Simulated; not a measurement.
# VI₃ monolayer from above and from the side

VI₃ monolayer; a = 6.878 Å in the plane. The picture shows the structure after relaxing cell and atoms with PBE with D3(BJ) dispersion.

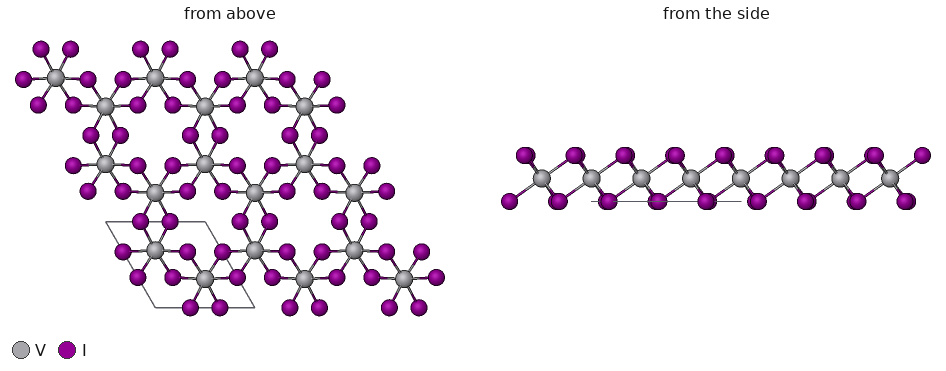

From bottom to top the planes hold I, V, I, and the layer measures 3.18 Å from the lowest to the highest nuclei. Around each V lie six I, at the corners of an octahedron, 2.74 Å away. Seen from above, the upper and lower neighbours of V show at different places, turned by about 60°, which tells the octahedron from a prism.

Run time: 4 min on 4 threads of Arm Neoverse V2, shared host (cell relaxation, PBE-D3(BJ), spin-polarised, VI3, 8 atoms, k-mesh 6×6×1, cutoff 420 eV).
